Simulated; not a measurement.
# Breaking a chain at one bond: linear In chain

Runs of a linear In chain, by PBE; each point is a run of its own. Spin–orbit coupling is left out. Both spins are treated alike. The vertical scale is logarithmic.

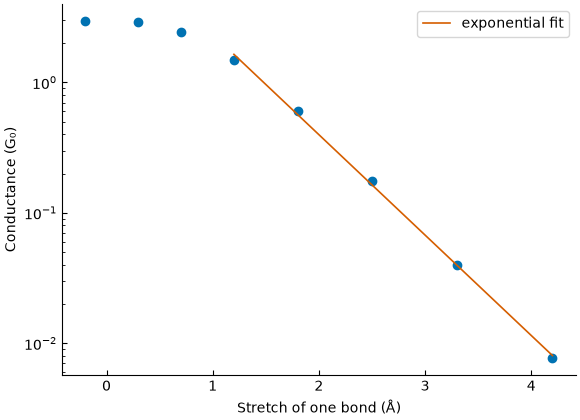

With the bond near its usual length the chain conducts 2.96 G₀; stretched by 4.2 Å it has 0.0077 G₀ left. Beyond 0.9 Å of stretch the conductance falls by a factor e for every 0.56 Å, which is a decay of β = 1.77 per Å.

| Stretch of one bond (Å) | Conductance (G₀) |
| --- | --- |
| −0.2 | 2.96 |
| 0.3 | 2.89 |
| 0.7 | 2.41 |
| 1.2 | 1.49 |
| 1.8 | 0.608 |
| 2.5 | 0.176 |
| 3.3 | 0.0400 |
| 4.2 | 0.00767 |

Unless a measurement is named, the values are calculated.

Wall times in the study that this comes from, which may hold more runs than are used here (SCF, transmission and DOS, PBE, In, 12 atoms, k-mesh 1×1×4, cutoff 420 eV): 8 runs, 36 to 43 s each, on 4 threads of Arm Neoverse V2, shared host.
